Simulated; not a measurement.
# Layer-resolved density of states of 2H-WS₂ bilayer, 2H (AA')

The density of states of 2H-WS₂ bilayer, 2H (AA'), projected onto the atoms of each layer (PBE-D3(BJ), 18 × 18 k-points in the plane). Symbols along the top name the layers, the dashed line is the valence edge. The brightest or darkest 1 % of values share one colour.

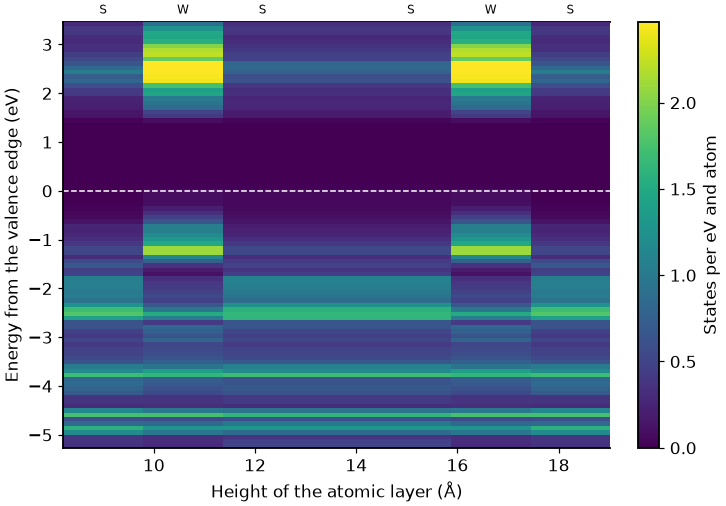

On this mesh of k-points the gap is 1.35 eV, and no layer has states in it. In the top 1 eV of the valence band the W layers at 10.6 and 16.7 Å have the most states per atom (0.55 per eV), in the lowest 1 eV of the conduction band the W layers at 10.6 and 16.7 Å (1.10). Only some of the empty bands were computed, so the map stops below the last of them and may lack states near its top. Spin–orbit coupling is left out.

Run time: 52 s on 2 threads of Arm Neoverse N1, shared host (SCF, bands and DOS, PBE-D3(BJ), WS2, 6 atoms, k-mesh 18×18×1, cutoff 420 eV).
